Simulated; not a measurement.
```json
{"atom": "C", "x (Å)": "-2.2096", "y (Å)": "-0.7881", "z (Å)": "0.8721"}
{"atom": "Br", "x (Å)": "-2.0631", "y (Å)": "1.2345", "z (Å)": "0.5416"}
{"atom": "Si", "x (Å)": "-1.8265", "y (Å)": "-0.5913", "z (Å)": "-0.9265"}
{"atom": "H", "x (Å)": "-3.2338", "y (Å)": "-0.9847", "z (Å)": "1.2157"}
{"atom": "H", "x (Å)": "-1.4254", "y (Å)": "-1.0540", "z (Å)": "1.5932"}
{"atom": "H", "x (Å)": "-2.9479", "y (Å)": "-0.6030", "z (Å)": "-1.8831"}
{"atom": "H", "x (Å)": "-0.4204", "y (Å)": "-0.6997", "z (Å)": "-1.3554"}
```

Geometry: r2SCAN-D4/def2-SVP.

The calculation used an electronic-structure code, isolated molecule in a Gaussian basis; Kohn-Sham density functional theory, functional PBE0.

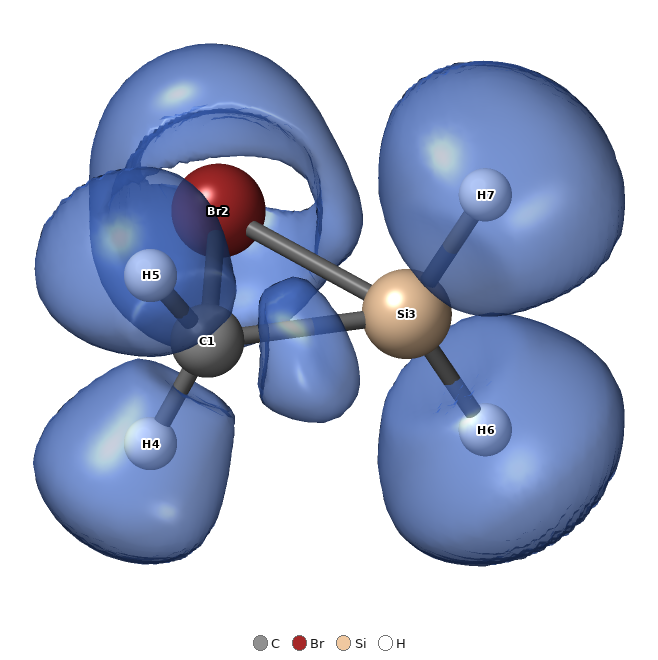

CH4BrSi (SMILES C1[SiH2][Br+]1) (charge +1). Isosurface of the electron localisation function at 0.8 (blue), seen at a tilt. Core shells and regions of very low density are left out.

Question: Identify the bonds, lone pairs and shells in this picture.

Answer: The ELF exceeds this value in one region between bonded C–Si atoms (shared pairs), four regions around hydrogen nuclei and one region wrapped around Br (its lone pairs, merged into a ring or cap).

Values along some short contacts:
C–Si (1.85 Å): the ELF peaks at about 0.95 between the atoms (a shared electron pair). C–Br (2.05 Å): the ELF peaks at about 0.75 between the atoms: a covalent bond.

The run behind this (7 atoms in its input) needed 23 s of wall time on one thread of AMD EPYC (Zen 3). The command was `dft run input.yaml --threads 1 --pin off --max-ram 2610MiB --events-out events.jsonl --progress --plain --runs-dir runs`. The host was shared, and the program was a development build.
